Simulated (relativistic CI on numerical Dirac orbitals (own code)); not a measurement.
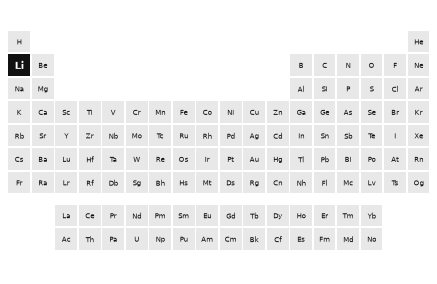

Figure 1. The place of lithium in the periodic table.

## Relativistic CI calculation for Li⁺

- system: Li⁺.
- method: Dirac-Coulomb-Breit CI, KLI orbitals optimised for each configuration, model QED (radiative potential, 1s self-energy scaled to tabulated hydrogen-like ionisation energies), numerical settings as typed (relativistic CI on numerical Dirac orbitals, in-house)

## The input
```
atom Li  Z=3  charge=1  electrons=2
nucleus A=7  rms_radius_fm=2.4440
hamiltonian dirac-coulomb  breit=on  qed=on  c_scale=1
orbitals kli  potential=per-configuration
slater_scale 1
correlation none
mixing on
grid step=0.0125 r_max=34.5
scf mixing=0.4 start=green max_iterations=1 tolerance=2e-08 node_fill=0.05
configurations
  1s2
  1s 2s
  1s 2p
end
```

The run was one of a batch that the task file lists, launched with:
```bash
python <driver script> task.json out
```

The program writes its results to a structured record and prints no log; tables and figures of this report are taken from that record.

## Outcome

```
quantity                      value
 outcome              not converged
hardware  1 CPU thread, shared host
```

## Diagnosis

One thing in this input was made wrong on purpose: iterations. The run did not meet its convergence test, so its last values are not results. Limits: SCF of 1s2 did not converge.
